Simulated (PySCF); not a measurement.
# Geometry relaxation, with input and output: CH9NOSi2

- system: CH9NOSi2
- method: PBE0-D3(BJ)/def2-SVP geometry optimisation, gas phase (PySCF 2.14.0)

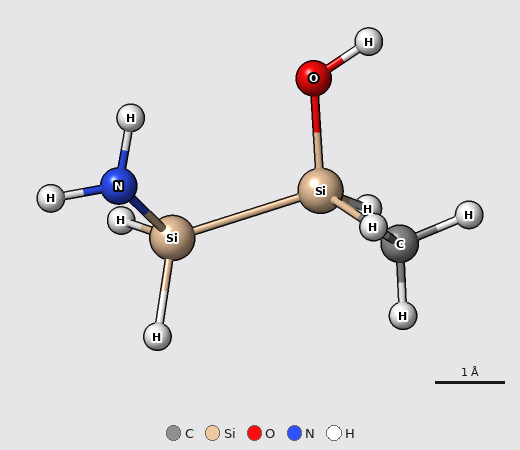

The structure as given in the input (ball-and-stick view, seen at a tilt).

### The input
```
{"job": {"xc": "PBE0", "basis": "def2-SVP", "d3": "d3bj", "grid": 1, "shake": 0.01, "kind": "geom"}, "charge": 0, "multiplicity": 1}
C      2.055300    -0.223720     0.399930
Si     0.598420     0.254080    -0.778940
O      0.218390     1.846460    -0.620960
Si    -1.347920    -0.810350    -0.357480
N     -2.051120    -0.149400     1.079790
H      2.284800    -1.244920     0.305910
H      2.946560     0.370700     0.185000
H      1.782620    -0.009790     1.428280
H      1.131910     0.067540    -2.122170
H      0.908270     2.522120    -0.649530
H     -1.246810    -2.243070    -0.028070
H     -2.299180    -0.758970    -1.500950
H     -2.942650    -0.497240     1.444880
H     -2.045760     0.861470     1.206560
```

The first line tells a small driver script what to run in PySCF; the rest is the geometry in Å.

Machine: 1 CPU thread, shared host.

Launched with:
```bash
OMP_NUM_THREADS=1 python <driver script> task.json out
```

### What the program printed
```
step   0  E = -751.79568660  max force = 0.038713
step   1  E = -751.80617242  max force = 0.006404
step   2  E = -751.80644371  max force = 0.001606
step   3  E = -751.80651213  max force = 0.000733
step   4  E = -751.80654862  max force = 0.000731
step   5  E = -751.80658728  max force = 0.000858
step   6  E = -751.80661216  max force = 0.000717
step   7  E = -751.80662678  max force = 0.000527
step   8  E = -751.80663425  max force = 0.000390
optimisation converged
```

### Trajectory as extended XYZ (Å, eV, eV/Å), 9 frames, from step=0 to step=8
```
14
Properties=species:S:1:pos:R:3:forces:R:3 step=0 energy=-20457.40264
C     2.0553   -0.2237    0.3999   -1.3025   1.8369  -0.5046
Si    0.5984    0.2541   -0.7789    1.9907  -0.1835   0.7668
O     0.2184    1.8465   -0.6210   -0.3363   1.3185   0.3386
Si   -1.3479   -0.8104   -0.3575   -1.4841  -0.5169   0.4961
N    -2.0511   -0.1494    1.0798   -0.3114   0.7125   0.6854
H     2.2848   -1.2449    0.3059    0.4857  -1.8783  -0.1472
H     2.9466    0.3707    0.1850    0.2373   0.1234  -0.2434
H     1.7826   -0.0098    1.4283   -0.2079  -0.0180   0.5617
H     1.1319    0.0675   -2.1222    0.1427  -0.3932  -0.8637
H     0.9083    2.5221   -0.6495   -0.1676  -0.3093  -0.0304
H    -1.2468   -2.2431   -0.0281    0.3564  -0.5413  -0.1540
H    -2.2992   -0.7590   -1.5010    0.0314   0.0583  -0.5071
H    -2.9426   -0.4972    1.4449    0.4365  -0.1010  -0.2728
H    -2.0458    0.8615    1.2066    0.1292  -0.1082  -0.1255
14
Properties=species:S:1:pos:R:3:forces:R:3 step=1 energy=-20457.68797
C     1.9763   -0.2255    0.4246   -0.1113  -0.1121  -0.1166
Si    0.6095    0.2679   -0.7837    0.3293   0.0084   0.0048
O     0.1776    1.8839   -0.5881   -0.1272  -0.0724   0.0898
Si   -1.3894   -0.8530   -0.3651   -0.1089  -0.0329   0.0098
N    -1.9621   -0.0858    1.0845   -0.0942  -0.0829   0.0881
H     2.2157   -1.3033    0.3250   -0.0352   0.2292   0.0009
H     2.8955    0.3495    0.2342    0.0623  -0.0190  -0.0347
H     1.6711   -0.0364    1.4641   -0.0746  -0.0332   0.0286
H     1.1289    0.0434   -2.1760   -0.0053  -0.0305   0.0027
H     0.8867    2.5310   -0.6147    0.0651   0.0220  -0.0218
H    -1.1907   -2.3092   -0.0859    0.0679  -0.0361   0.0117
H    -2.3017   -0.8076   -1.5606   -0.0150   0.0419  -0.0286
H    -2.8281   -0.3953    1.5131    0.0063  -0.0169   0.0091
H    -1.8966    0.9243    1.1215    0.0409   0.1344  -0.0438
14
Properties=species:S:1:pos:R:3:forces:R:3 step=2 energy=-20457.69535
C     1.9710   -0.2254    0.4179    0.0100   0.0092   0.0102
Si    0.6175    0.2664   -0.7872    0.0826  -0.0152  -0.0456
O     0.1721    1.8756   -0.5728   -0.0509   0.0126   0.0417
Si   -1.3860   -0.8557   -0.3610   -0.0623  -0.0145  -0.0019
N    -1.9617   -0.0789    1.0851   -0.0282   0.0063   0.0319
H     2.2122   -1.2958    0.3100    0.0063   0.0280  -0.0041
H     2.8942    0.3493    0.2375    0.0095  -0.0197   0.0091
H     1.6497   -0.0492    1.4561   -0.0218  -0.0202  -0.0081
H     1.1362    0.0441   -2.1801   -0.0104  -0.0016   0.0003
H     0.8800    2.5259   -0.6004    0.0126   0.0018  -0.0151
H    -1.1710   -2.3117   -0.0786    0.0244   0.0079   0.0090
H    -2.2995   -0.8092   -1.5580    0.0026   0.0125   0.0025
H    -2.8261   -0.3864    1.5186    0.0085   0.0001  -0.0011
H    -1.8958    0.9348    1.1059    0.0171  -0.0073  -0.0289
14
Properties=species:S:1:pos:R:3:forces:R:3 step=3 energy=-20457.69721
C     1.9705   -0.2279    0.4157    0.0187   0.0348   0.0108
Si    0.6206    0.2664   -0.7907   -0.0069  -0.0307  -0.0153
O     0.1614    1.8704   -0.5609   -0.0032   0.0268   0.0150
Si   -1.3843   -0.8586   -0.3597   -0.0111  -0.0020  -0.0083
N    -1.9573   -0.0726    1.0831    0.0057   0.0066   0.0043
H     2.2173   -1.2942    0.2977    0.0104  -0.0377  -0.0095
H     2.8952    0.3491    0.2505   -0.0070  -0.0005   0.0168
H     1.6357   -0.0676    1.4522   -0.0047  -0.0071  -0.0065
H     1.1366    0.0525   -2.1857   -0.0038   0.0134   0.0009
H     0.8654    2.5254   -0.5924   -0.0072  -0.0002  -0.0101
H    -1.1580   -2.3119   -0.0712   -0.0001   0.0087   0.0059
H    -2.3004   -0.8137   -1.5548    0.0044  -0.0055   0.0042
H    -2.8207   -0.3749    1.5218   -0.0005   0.0058  -0.0019
H    -1.8895    0.9414    1.0875    0.0052  -0.0123  -0.0064
14
Properties=species:S:1:pos:R:3:forces:R:3 step=4 energy=-20457.69821
C     1.9699   -0.2314    0.4139    0.0130   0.0122  -0.0001
Si    0.6212    0.2668   -0.7927   -0.0376  -0.0196   0.0064
O     0.1500    1.8665   -0.5494    0.0196   0.0146   0.0030
Si   -1.3820   -0.8633   -0.3591    0.0155   0.0072  -0.0082
N    -1.9501   -0.0665    1.0798    0.0169   0.0029  -0.0085
H     2.2244   -1.2946    0.2829    0.0056  -0.0316  -0.0083
H     2.8932    0.3521    0.2661   -0.0110   0.0112   0.0132
H     1.6232   -0.0892    1.4490    0.0030  -0.0015  -0.0003
H     1.1360    0.0666   -2.1897    0.0018   0.0162  -0.0008
H     0.8485    2.5273   -0.5863   -0.0127  -0.0002  -0.0069
H    -1.1495   -2.3138   -0.0626   -0.0107   0.0035   0.0038
H    -2.3002   -0.8227   -1.5523    0.0019  -0.0148   0.0014
H    -2.8136   -0.3612    1.5230   -0.0058   0.0067  -0.0019
H    -1.8782    0.9472    1.0705    0.0004  -0.0067   0.0074
14
Properties=species:S:1:pos:R:3:forces:R:3 step=5 energy=-20457.69926
C     1.9690   -0.2371    0.4108    0.0008  -0.0229  -0.0093
Si    0.6201    0.2678   -0.7936   -0.0441   0.0048   0.0206
O     0.1332    1.8612   -0.5309    0.0318  -0.0074  -0.0039
Si   -1.3778   -0.8716   -0.3586    0.0278   0.0163  -0.0039
N    -1.9386   -0.0577    1.0737    0.0142  -0.0027  -0.0171
H     2.2375   -1.2948    0.2573    0.0007  -0.0046  -0.0041
H     2.8867    0.3604    0.2889   -0.0101   0.0182   0.0039
H     1.6077   -0.1249    1.4446    0.0083   0.0019   0.0051
H     1.1349    0.0926   -2.1936    0.0056   0.0118  -0.0018
H     0.8221    2.5313   -0.5772   -0.0115   0.0009  -0.0035
H    -1.1412   -2.3182   -0.0483   -0.0139  -0.0027   0.0016
H    -2.2986   -0.8415   -1.5496   -0.0019  -0.0194  -0.0018
H    -2.8041   -0.3389    1.5216   -0.0077   0.0045  -0.0025
H    -1.8584    0.9552    1.0480   -0.0002   0.0013   0.0167
14
Properties=species:S:1:pos:R:3:forces:R:3 step=6 energy=-20457.69994
C     1.9692   -0.2425    0.4072   -0.0088  -0.0369  -0.0094
Si    0.6180    0.2692   -0.7922   -0.0262   0.0204   0.0184
O     0.1202    1.8570   -0.5128    0.0263  -0.0192  -0.0014
Si   -1.3741   -0.8793   -0.3580    0.0184   0.0180   0.0013
N    -1.9309   -0.0505    1.0673    0.0003  -0.0047  -0.0168
H     2.2525   -1.2935    0.2319    0.0000   0.0149  -0.0006
H     2.8786    0.3709    0.3058   -0.0050   0.0157  -0.0040
H     1.5997   -0.1581    1.4408    0.0085   0.0019   0.0054
H     1.1337    0.1181   -2.1945    0.0044   0.0030  -0.0017
H     0.8003    2.5352   -0.5684   -0.0055   0.0019  -0.0017
H    -1.1376   -2.3228   -0.0345   -0.0069  -0.0047   0.0004
H    -2.2959   -0.8618   -1.5483   -0.0032  -0.0150  -0.0027
H    -2.7998   -0.3195    1.5162   -0.0048   0.0011  -0.0027
H    -1.8413    0.9615    1.0325    0.0025   0.0034   0.0155
14
Properties=species:S:1:pos:R:3:forces:R:3 step=7 energy=-20457.70033
C     1.9715   -0.2467    0.4033   -0.0119  -0.0271  -0.0034
Si    0.6158    0.2708   -0.7884   -0.0009   0.0203   0.0073
O     0.1137    1.8547   -0.4962    0.0109  -0.0171   0.0060
Si   -1.3722   -0.8845   -0.3570    0.0001   0.0128   0.0051
N    -1.9309   -0.0461    1.0617   -0.0138  -0.0037  -0.0115
H     2.2681   -1.2909    0.2100    0.0019   0.0190   0.0006
H     2.8720    0.3816    0.3131    0.0005   0.0072  -0.0074
H     1.6017   -0.1837    1.4384    0.0053  -0.0001   0.0023
H     1.1318    0.1376   -2.1925   -0.0002  -0.0049  -0.0014
H     0.7873    2.5383   -0.5602    0.0008   0.0022  -0.0012
H    -1.1372   -2.3260   -0.0235    0.0039  -0.0030   0.0001
H    -2.2924   -0.8794   -1.5489   -0.0016  -0.0054  -0.0025
H    -2.8040   -0.3069    1.5075   -0.0002  -0.0013  -0.0021
H    -1.8326    0.9651    1.0256    0.0052   0.0010   0.0080
14
Properties=species:S:1:pos:R:3:forces:R:3 step=8 energy=-20457.70054
C     1.9763   -0.2494    0.3992   -0.0081  -0.0056   0.0027
Si    0.6141    0.2726   -0.7830    0.0159   0.0084  -0.0025
O     0.1123    1.8539   -0.4803   -0.0032  -0.0055   0.0111
Si   -1.3718   -0.8872   -0.3554   -0.0138   0.0047   0.0062
N    -1.9386   -0.0442    1.0570   -0.0200  -0.0022  -0.0058
H     2.2834   -1.2875    0.1918    0.0034   0.0106  -0.0002
H     2.8688    0.3908    0.3118    0.0037  -0.0018  -0.0060
H     1.6120   -0.2015    1.4370    0.0013  -0.0019  -0.0009
H     1.1282    0.1503   -2.1889   -0.0050  -0.0077  -0.0014
H     0.7820    2.5405   -0.5516    0.0039   0.0015  -0.0007
H    -1.1366   -2.3273   -0.0152    0.0113   0.0004   0.0003
H    -2.2878   -0.8926   -1.5507    0.0014   0.0031  -0.0021
H    -2.8160   -0.3010    1.4967    0.0030  -0.0019  -0.0010
H    -1.8336    0.9664    1.0246    0.0064  -0.0022   0.0002
```

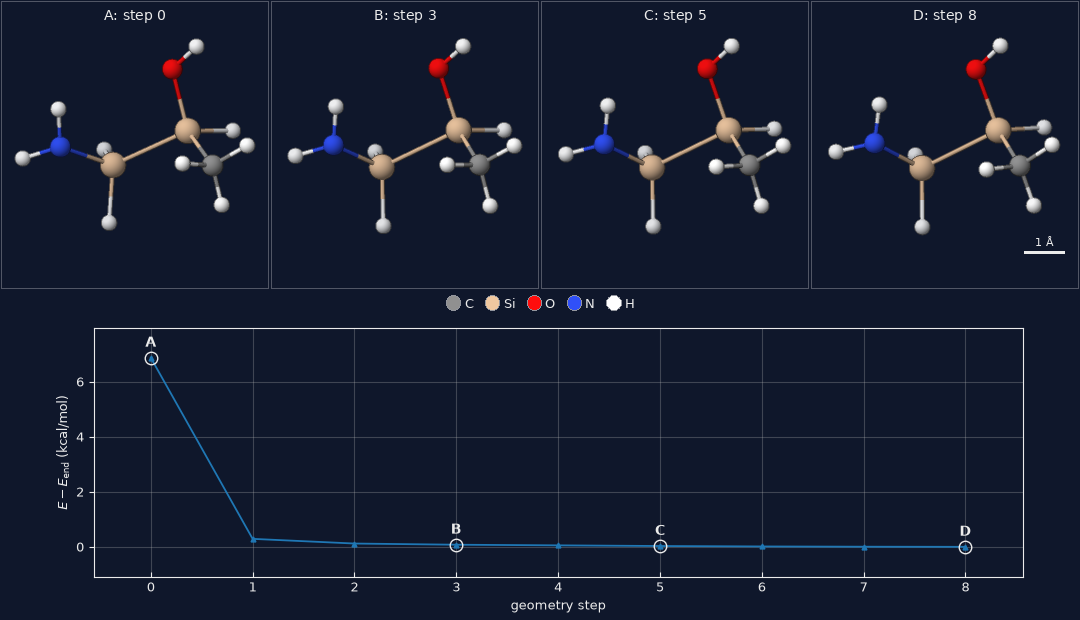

Frames of the relaxation (ball-and-stick view, seen at a tilt) above the curves, on which the letters mark them (steps are counted from 0).

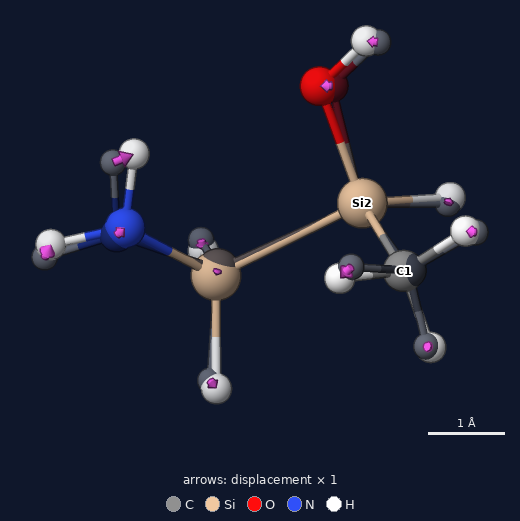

Start (faint) and end (solid) with the displacements as pink arrows, at true length (ball-and-stick view, seen at a tilt). The two geometries are laid on each other by the best rigid fit. The largest move after the best rigid fit is that of H14, 0.30 Å. By element the largest moves are H 0.30 Å, O 0.17 Å, N 0.16 Å, Si 0.09 Å, C 0.08 Å. Distances before and after: Si2–Si4 2.258 → 2.339 Å, C1–Si2 1.934 → 1.878 Å, C1–H6 1.051 → 1.102 Å, Si2–H9 1.457 → 1.502 Å. Among the angles that change: Si2–Si4–N5 109.0° → 100.6°, N5–Si4–H11 102.3° → 109.4°, N5–Si4–H12 111.4° → 116.6°. The energy falls by 6.87 kcal/mol in 8 geometry steps. Largest force component: 2 eV/Å at the start, 0.02 eV/Å at the end. (Atoms are counted from 1 in the order of the input.)

### Key numbers

- outcome: converged
- total energy: −751.806634 hartree
- dipole moment: 1.47 D
- point group: C1
- wall time: 43 s
- peak memory: 0.52 GiB

Hardware: one thread of Arm Neoverse V2. The machine was shared with other jobs.
